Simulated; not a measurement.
# Electron bands of 1T-SiSe₂ monolayer in an electric field

1T-SiSe₂ monolayer, a = 3.474 Å in the plane. Computed with PBE (a plane-wave cutoff of 420 eV and 18 × 18 × 1 k-points). The field stands at right angles to the layer. Each panel has its zero at its own valence-band top.

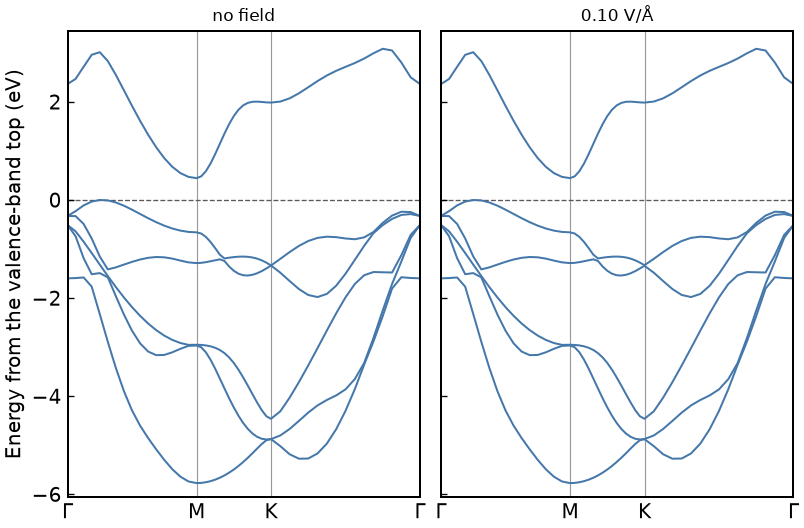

| field | gap on the path (eV) | smallest vertical gap (eV) | valence top | conduction bottom |
| --- | --- | --- | --- | --- |
| no field | 0.45 | 1.11 | between Γ and M (about 25 % of the way from Γ) | M |
| 0.10 V/Å | 0.45 | 1.11 | between Γ and M (about 25 % of the way from Γ) | M |

The gap on this path changes by less than 0.01 eV. Gaps from PBE tend to fall short of measured ones, often by a third or more. Spin–orbit coupling isn't included.

Run times and hardware (PBE-D3(BJ), SiSe2, 3 atoms, k-mesh 18×18×1, cutoff 420 eV), all on 2 threads of Arm Neoverse V1, shared host:

| run | wall time |
| --- | --- |
| SCF, bands and DOS | 15 s |
| SCF and bands | 16 s |
